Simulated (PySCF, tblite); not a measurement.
**C₁₀H₈O: geometry, infrared bands and NMR shifts**

What infrared bands and NMR shifts should C₁₀H₈O (`C#CC1=C/C(=C/C(C)=O)C1=C`) show?

The runs use tblite 0.8.0 and PySCF 2.14.0, with density-fitted response routines of our own; the level of theory stands in each step. All values are computed, except where a source is named. Atoms count from 0, in the outputs and in this text.

## Step 1: The starting structure

19 atoms, charge 0, multiplicity 1; geometry from: force field or distance geometry start.

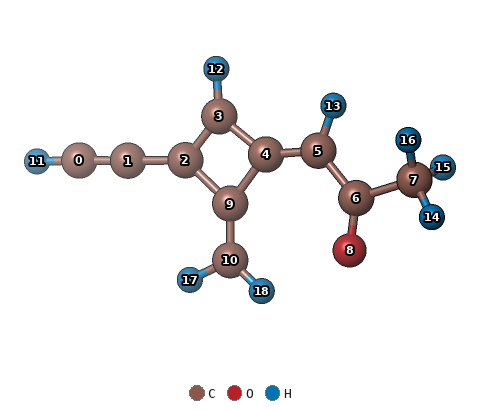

The starting geometry (carbon brown, oxygen red, hydrogen blue), atoms numbered.

## Step 2: Optimising the geometry with GFN2-xTB

The job: settings as JSON, then the geometry in Å.

```
{"job": {"kind": "relax", "xc": "GFN2-xTB", "basis": "xTB"}, "charge": 0, "multiplicity": 1}
C      3.928200    -0.506500    -2.587500
C      2.960400    -0.454900    -1.852400
C      1.828400    -0.401700    -0.975500
C      1.557700    -1.083800     0.125900
C      0.283400    -0.418900     0.316200
C     -0.721300    -0.434000     1.152500
C     -1.905100     0.373700     1.087300
C     -2.890100     0.141500     2.218900
O     -2.252200     1.214600     0.278700
C      0.543600     0.341500    -0.888600
C      0.024200     1.258200    -1.654800
H      4.753500    -0.550600    -3.259200
H      2.050700    -1.853200     0.724900
H     -0.606800    -1.145900     1.991000
H     -3.527800     1.036000     2.295800
H     -3.473300    -0.761300     1.971600
H     -2.326300    -0.078400     3.165700
H      0.645100     1.537500    -2.528800
H     -0.882200     1.795400    -1.589300
```

Command:

```console
> OMP_NUM_THREADS=1 python probes_run.py task.json out
```

One launch serves the whole session: the jobs run in the order shown.

The log of the run:

```text
step      E/eV     max force
  0    -798.87224    3.211
  1    -799.09494    2.238
  2    -799.18811    1.450
  3    -799.20278    2.670
  4    -799.26663    0.551
  5    -799.29379    0.472
  6    -799.32416    0.678
  7    -799.33796    0.346
  8    -799.34408    0.166
  9    -799.34721    0.185
 10    -799.34971    0.184
 11    -799.35157    0.121
 12    -799.35361    0.160
 13    -799.35598    0.225
 14    -799.35815    0.162
 15    -799.35970    0.128
 16    -799.36069    0.078
 17    -799.36145    0.101
 18    -799.36207    0.065
 19    -799.36241    0.042
 20    -799.36263    0.043
 21    -799.36284    0.055
 22    -799.36304    0.046
 23    -799.36324    0.037
 24    -799.36346    0.038
 25    -799.36370    0.045
 26    -799.36395    0.045
 27    -799.36419    0.046
 28    -799.36446    0.048
 29    -799.36481    0.052
 30    -799.36519    0.061
 31    -799.36551    0.051
 32    -799.36575    0.046
 33    -799.36592    0.033
 34    -799.36608    0.039
 35    -799.36626    0.045
 36    -799.36650    0.056
 37    -799.36685    0.061
 38    -799.36732    0.054
 39    -799.36782    0.055
 40    -799.36833    0.052
 41    -799.36883    0.057
 42    -799.36931    0.063
 43    -799.36989    0.064
 44    -799.37054    0.059
 45    -799.37105    0.057
 46    -799.37126    0.075
 47    -799.37152    0.038
 48    -799.37167    0.032
 49    -799.37205    0.027
 50    -799.37224    0.026
 51    -799.37239    0.027
 52    -799.37246    0.031
 53    -799.37255    0.032
 54    -799.37268    0.028
 55    -799.37283    0.025
 56    -799.37294    0.023
 57    -799.37302    0.024
 58    -799.37311    0.024
 59    -799.37324    0.030
 60    -799.37342    0.037
 61    -799.37360    0.038
 62    -799.37375    0.027
 63    -799.37386    0.022
 64    -799.37395    0.018
 65    -799.37401    0.023
 66    -799.37404    0.019
 67    -799.37406    0.012
 68    -799.37408    0.008
```

Along the way: (not every step is listed)

| step | energy from step 0 (eV) | largest force (eV/Å) |
| --- | --- | --- |
| 0 | 0.0000 | 3.2109 |
| 1 | -0.2227 | 2.2380 |
| 2 | -0.3159 | 1.4498 |
| 3 | -0.3305 | 2.6704 |
| 4 | -0.3944 | 0.5509 |
| 5 | -0.4215 | 0.4716 |
| 6 | -0.4519 | 0.6783 |
| 7 | -0.4657 | 0.3462 |
| 8 | -0.4718 | 0.1662 |
| 13 | -0.4837 | 0.2249 |
| 18 | -0.4898 | 0.0651 |
| 23 | -0.4910 | 0.0373 |
| 28 | -0.4922 | 0.0485 |
| 33 | -0.4937 | 0.0334 |
| 38 | -0.4951 | 0.0536 |
| 43 | -0.4977 | 0.0642 |
| 48 | -0.4994 | 0.0320 |
| 53 | -0.5003 | 0.0319 |
| 58 | -0.5009 | 0.0239 |
| 63 | -0.5016 | 0.0224 |
| 64 | -0.5017 | 0.0175 |
| 65 | -0.5018 | 0.0231 |
| 66 | -0.5018 | 0.0193 |
| 67 | -0.5018 | 0.0117 |
| 68 | -0.5018 | 0.0081 |

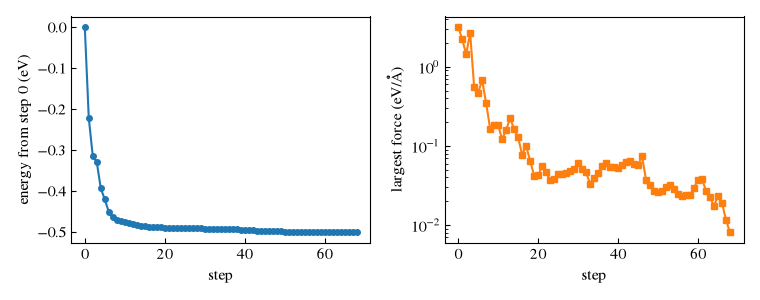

Energy and force, step by step.

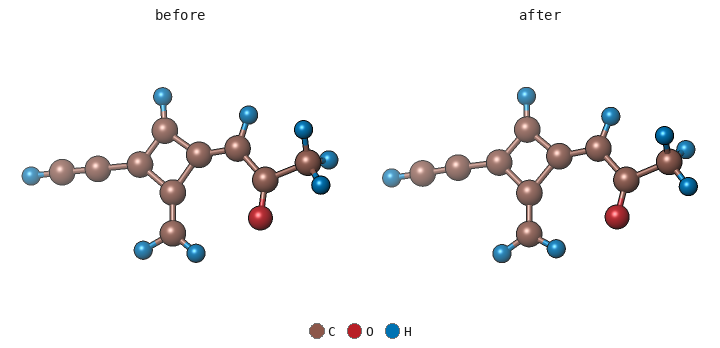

The geometry before (left) and after (right).

Distances of close pairs at the start and the end, largest changes first:

| bond | before (Å) | after (Å) | change (Å) |
| --- | --- | --- | --- |
| C4–C9 | 1.448 | 1.493 | +0.045 |
| C2–C3 | 1.323 | 1.367 | +0.043 |
| C1–C2 | 1.433 | 1.391 | -0.042 |
| C7–H16 | 1.124 | 1.088 | -0.035 |
| C4–C5 | 1.307 | 1.341 | +0.034 |
| C10–H17 | 1.108 | 1.078 | -0.030 |
| C5–C6 | 1.435 | 1.465 | +0.030 |
| C5–H13 | 1.106 | 1.083 | -0.023 |

The next job starts from the end point, and lists it.

## Step 3: Vibrational analysis with GFN2-xTB

The job: settings as JSON, then the geometry in Å.

```
{"job": {"kind": "ir", "xc": "GFN2-xTB", "basis": "xTB"}, "charge": 0, "multiplicity": 1}
C      3.904900    -0.475852    -2.614196
C      2.976198    -0.497943    -1.847863
C      1.882935    -0.479552    -0.988676
C      1.509191    -1.158026     0.137185
C      0.264612    -0.407380     0.266284
C     -0.739600    -0.432805     1.155096
C     -1.927808     0.423099     1.130477
C     -2.906871     0.131496     2.246879
O     -2.134873     1.289588     0.307414
C      0.641676     0.342528    -0.968529
C      0.127351     1.292112    -1.725747
H      4.722659    -0.472563    -3.271714
H      1.954478    -1.943999     0.717236
H     -0.681226    -1.144119     1.969655
H     -3.759893     0.800981     2.177548
H     -3.247389    -0.899699     2.174648
H     -2.419184     0.261767     3.210956
H      0.646163     1.646427    -2.601421
H     -0.823120     1.733189    -1.482692
```

The log of the run:

```text
mode    cm-1     km/mol
  1      37.2      3.09
  2      53.6      3.31
  3      91.6      1.10
  4     121.6      0.82
  5     159.0      1.18
  6     163.9      2.72
  7     232.3      0.81
  8     249.6      0.55
  9     282.7      0.96
 10     324.6      0.55
 11     343.7      1.45
 12     471.8      1.19
 13     499.7      2.08
 14     550.0     18.21
 15     568.3      4.64
 16     638.4      9.86
 17     651.4     13.44
 18     672.6     20.61
 19     711.0      2.79
 20     735.6      0.83
 21     784.2     11.32
 22     803.7      1.77
 23     822.9      2.24
 24     836.6     17.04
 25     910.2     23.25
 26     940.3      5.47
 27     977.0     69.53
 28     988.2     26.72
 29    1042.7      0.30
 30    1083.9      6.90
 31    1150.4    154.72
 32    1184.1     63.53
 33    1217.5     19.86
 34    1317.6    127.95
 35    1367.0     37.84
 36    1376.3      7.16
 37    1457.9      8.33
 38    1464.5      9.01
 39    1546.0    145.95
 40    1676.2    228.92
 41    1726.4    163.93
 42    1783.8     25.77
 43    2223.4     12.13
 44    3021.5     15.12
 45    3027.1      4.67
 46    3049.4     24.48
 47    3058.9     19.70
 48    3097.3     15.37
 49    3138.8     27.54
 50    3146.0      3.93
 51    3392.2     11.96
```

The strongest bands and the atoms that carry them (share of the mass-weighted mode):

| cm⁻¹ | km/mol | atoms |
| --- | --- | --- |
| 977 | 69.5 | C7 22 %, H16 18 %, H14 15 %, H15 13 % |
| 1150 | 154.7 | C6 21 %, C3 19 %, H12 18 % |
| 1184 | 63.5 | C2 25 %, C6 15 %, H13 13 %, C3 13 % |
| 1318 | 128.0 | H13 48 %, C5 19 %, C6 13 % |
| 1367 | 37.8 | H15 29 %, H16 28 %, H14 22 %, C7 20 % |
| 1546 | 145.9 | C2 49 %, C3 27 % |
| 1676 | 228.9 | C4 32 %, C5 20 %, C6 13 % |
| 1726 | 163.9 | C6 48 %, O8 28 % |

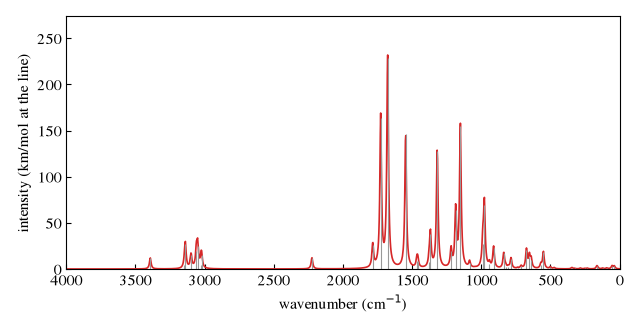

The infrared spectrum from these modes, unscaled. Lines are broadened to a width of 14 cm⁻¹ (Lorentzian).

## Step 4: Shielding tensors: PBE0/pcSseg-1

The job, as its differences from that of step 3:

```diff
@@ -1,2 +1,2 @@
-{"job": {"kind": "ir", "xc": "GFN2-xTB", "basis": "xTB"}, "charge": 0, "multiplicity": 1}
+{"job": {"kind": "nmr", "xc": "PBE0", "basis": "pcSseg-1"}, "charge": 0, "multiplicity": 1}
 C      3.904900    -0.475852    -2.614196
```

Method: GIAO PBE0/pcSseg-1 NMR shielding, non-relativistic, gas phase.

The log of the run:

```text
coarse grid: 16912 points
cycle   1  E = -460.1060228773  dE =  2.052e+00  |g| = 8.535e-01  |ddm| = 4.621e+00
cycle   2  E = -457.8189120955  dE =  2.287e+00  |g| = 2.576e+00  |ddm| = 3.010e+00
cycle   3  E = -460.1402303658  dE = -2.321e+00  |g| = 6.222e-01  |ddm| = 2.909e+00
cycle   4  E = -460.2549858352  dE = -1.148e-01  |g| = 2.061e-01  |ddm| = 7.494e-01
cycle   5  E = -460.2531687691  dE =  1.817e-03  |g| = 2.162e-01  |ddm| = 3.546e-01
cycle   6  E = -460.2649981005  dE = -1.183e-02  |g| = 4.669e-02  |ddm| = 2.053e-01
cycle   7  E = -460.2654886911  dE = -4.906e-04  |g| = 1.827e-02  |ddm| = 5.380e-02
cycle   8  E = -460.2655664602  dE = -7.777e-05  |g| = 6.744e-03  |ddm| = 2.135e-02
cycle   9  E = -460.2655770376  dE = -1.058e-05  |g| = 1.893e-03  |ddm| = 8.824e-03
cycle  10  E = -460.2655777812  dE = -7.436e-07  |g| = 9.013e-04  |ddm| = 2.492e-03
final grid: 166264 points
cycle  11  E = -460.3451419401  dE = -3.046e-05  |g| = 1.219e-02  |ddm| = 9.996e-02
cycle  12  E = -460.3450687138  dE =  7.323e-05  |g| = 2.298e-02  |ddm| = 3.448e-02
cycle  13  E = -460.3451722996  dE = -1.036e-04  |g| = 2.825e-03  |ddm| = 2.500e-02
cycle  14  E = -460.3451740043  dE = -1.705e-06  |g| = 6.741e-04  |ddm| = 3.099e-03
cycle  15  E = -460.3451741124  dE = -1.081e-07  |g| = 2.420e-04  |ddm| = 7.802e-04
cycle  16  E = -460.3451741260  dE = -1.357e-08  |g| = 1.029e-04  |ddm| = 2.591e-04
cycle  17  E = -460.3451741285  dE = -2.520e-09  |g| = 2.386e-05  |ddm| = 1.109e-04
cycle  18  E = -460.3451741286  dE = -1.372e-10  |g| = 9.640e-06  |ddm| = 3.665e-05
converged SCF energy = -460.3451741286

GIAO shielding tensors (ppm)
atom      isotropic    diamagn.    paramagn.     s11        s22        s33       span
  0 C       77.836     261.283    -183.447     32.269     37.055    164.186    131.916
  1 C      107.506     242.612    -135.106     10.015     11.726    300.776    290.761
  2 C       30.933     253.394    -222.462    -70.070     22.868    140.000    210.070
  3 C       29.766     248.214    -218.448    -71.680     19.773    141.206    212.886
  4 C       22.390     249.627    -227.237    -69.009      2.661    133.516    202.525
  5 C       69.286     262.780    -193.494     -2.166     72.597    137.425    139.592
  6 C      -13.391     246.700    -260.091    -97.829    -43.694    101.350    199.179
  7 C      151.415     253.130    -101.716    130.448    134.714    189.082     58.634
  8 O     -313.396     407.423    -720.819   -906.306   -372.405    338.523   1244.828
  9 C       36.002     254.687    -218.685    -66.578     50.439    124.145    190.723
 10 C       71.974     257.137    -185.163    -16.358     61.123    171.157    187.515
 11 H       27.753      33.964      -6.211     24.695     25.127     33.437      8.743
 12 H       24.625      32.990      -8.365     22.247     24.379     27.248      5.002
 13 H       25.818      35.250      -9.433     23.273     23.597     30.583      7.310
 14 H       29.712      27.465       2.247     26.514     28.253     34.368      7.854
 15 H       29.294      28.976       0.318     26.418     28.918     32.547      6.129
 16 H       29.290      28.905       0.386     26.362     28.938     32.571      6.210
 17 H       26.129      28.486      -2.357     24.597     24.659     29.131      4.535
 18 H       24.745      32.512      -7.767     21.131     25.604     27.500      6.369
```

Wall time 1.8 min (1 thread of Intel Xeon Platinum 8488C, shared host); peak memory 1.1 GiB.

Shifts follow as δ = σ(reference) − σ, with reference shieldings (ppm) from runs at the same level and on the same kind of geometry: 1H TMS 31.72, 13C TMS 186.9, 17O H2O 336.1. The references are single molecules in the gas phase, so shifts against H2O, NH3 or PH3 are not on the usual liquid scales. Atoms listed in one row are averaged.

| atoms | environment | σ (ppm) | δ (ppm) | δ scaled to CDCl3 |
| --- | --- | --- | --- | --- |
| C6 | ketone carbonyl carbon | -13.4 | 200.3 | 193.6 |
| C4 | β carbon of a C=C–C=O unit | 22.4 | 164.5 | 158.7 |
| C3 | alkene CH | 29.8 | 157.2 | 151.5 |
| C2 | fully substituted alkene carbon | 30.9 | 156.0 | 150.3 |
| C9 | fully substituted alkene carbon | 36.0 | 150.9 | 145.4 |
| C5 | α carbon of a C=C–C=O unit | 69.3 | 117.6 | 112.9 |
| C10 | terminal =CH2 carbon | 72.0 | 115.0 | 110.3 |
| C0 | terminal alkyne carbon | 77.8 | 109.1 | 104.6 |
| C1 | alkyne carbon | 107.5 | 79.4 | 75.6 |
| C7 | methyl carbon α to a carbonyl | 151.4 | 35.5 | 32.7 |
| H12 | hydrogen on an alkene CH | 24.62 | 7.09 | 6.79 |
| H18 | hydrogen on a terminal =CH2 carbon | 24.74 | 6.97 | 6.68 |
| H13 | hydrogen on an α carbon of a C=C–C=O unit | 25.82 | 5.90 | 5.67 |
| H17 | hydrogen on a terminal =CH2 carbon | 26.13 | 5.59 | 5.37 |
| H11 | hydrogen on a terminal alkyne carbon | 27.75 | 3.96 | 3.84 |
| H14, H15, H16 | hydrogen on a methyl carbon α to a carbonyl | 29.43 | 2.28 | 2.26 |
| O8 | ketone oxygen | -313.4 | 649.5 | – |

The scaled column applies a straight-line fit of computed shieldings to shifts measured in CDCl3 (root-mean-square error 0.16 ppm for H, 1.9 ppm for C).

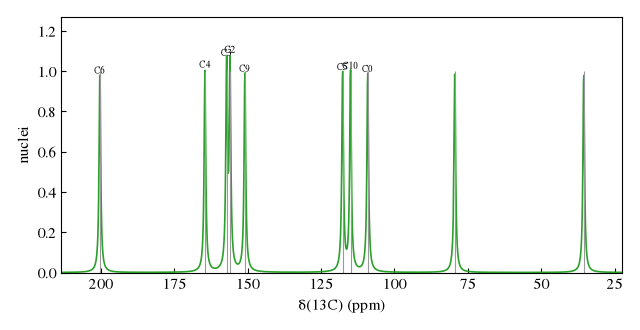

13C lines at the computed shifts, without couplings. Lines are broadened to a width of 0.66 ppm (Lorentzian).

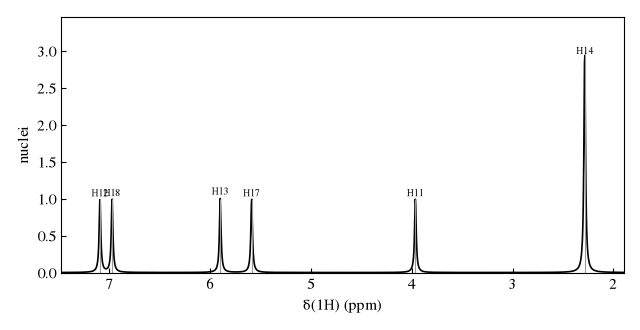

1H lines at the computed shifts, without couplings. Lines are broadened to a width of 0.02 ppm (Lorentzian).

The run also stored atomic charges by several schemes (e):

| atoms | Mulliken | IAO | Hirshfeld | ESP fit |
| --- | --- | --- | --- | --- |
| C0 | -0.42 | -0.19 | -0.07 | -0.38 |
| C1 | 0.49 | -0.03 | -0.04 | 0.02 |
| C2 | -0.08 | 0.02 | 0.03 | 0.10 |
| C3 | -0.02 | -0.14 | -0.03 | -0.28 |
| C4 | -0.03 | 0.07 | 0.02 | 0.21 |
| C5 | -0.20 | -0.25 | -0.08 | -0.59 |
| C6 | 0.24 | 0.38 | 0.15 | 0.83 |
| C7 | -0.26 | -0.48 | -0.13 | -0.64 |
| O8 | -0.39 | -0.43 | -0.22 | -0.55 |
| C9 | -0.25 | 0.01 | -0.01 | 0.09 |
| C10 | 0.03 | -0.31 | -0.09 | -0.51 |

IAO charges:

C0 -0.19; C1 -0.03; C2 0.02; C3 -0.14; C4 0.07; C5 -0.25; C6 0.38; C7 -0.48; O8 -0.43; C9 0.01; C10 -0.31; H11 0.21; H12 0.17; H13 0.15; H14 0.16; H15 0.16; H16 0.16; H17 0.16; H18 0.19

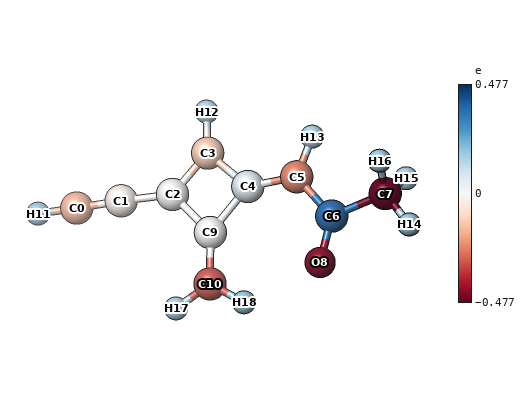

IAO charges, as colours on the atoms.

Mayer bond orders: C0–C1 2.22, C1–C2 0.82, C2–C3 1.49, C3–C4 1.09, C4–C5 1.65, C5–C6 1.01, C6–C7 1.02, C6–O8 1.95, C4–C9 1.00, C9–C10 2.06, C9–C2 0.95.

Ring of atoms C2, C3, C4, C9: NICS(0) 5.5, NICS(1) -1.5, NICS(1)zz 6.6 ppm.

## Step 5: Summary of results

| quantity | value |
| --- | --- |
| strongest single infrared mode (GFN2-xTB) | 1676 cm⁻¹, 229 km/mol |
| zero-point energy (GFN2-xTB) | 87.4 kcal/mol |
| 13C shifts against TMS (PBE0/pcSseg-1) | 200.3, 164.5, 157.2, 156.0, 150.9, 117.6, 115.0, 109.1, 79.4, 35.5 ppm |
| 1H shifts against TMS (PBE0/pcSseg-1) | 7.09, 6.97, 5.90, 5.59, 3.96, 2.28 ppm |
| 17O shifts against H2O (PBE0/pcSseg-1) | 649.5 ppm |

**Reading.** Relaxing lowered the energy by 0.502 eV in 68 steps; the bonded pair that moved most is C4–C9 (with another pair as far), from 1.448 to 1.493 Å. No mode is imaginary among the 51: a minimum at this level. The strongest single mode, at 1676 cm⁻¹, is spread over many atoms; the largest shares are those of C4, C5. Unscaled tight-binding wavenumbers are off by several per cent, some by more. Its intensities can rank the bands wrongly. C6 (ketone carbonyl carbon) lies farthest downfield among carbon, at 200.3 ppm; the double bond to the heteroatom, with no lone-pair donor beside it, deshields it most. The most deshielded hydrogen is H12 (hydrogen on an alkene CH), at 7.09 ppm: attached to an sp2 carbon and in the plane of the double bond. At PBE0/pcSseg-1: The largest span, 1245 ppm, is at O8, where the paramagnetic term is -721 ppm.
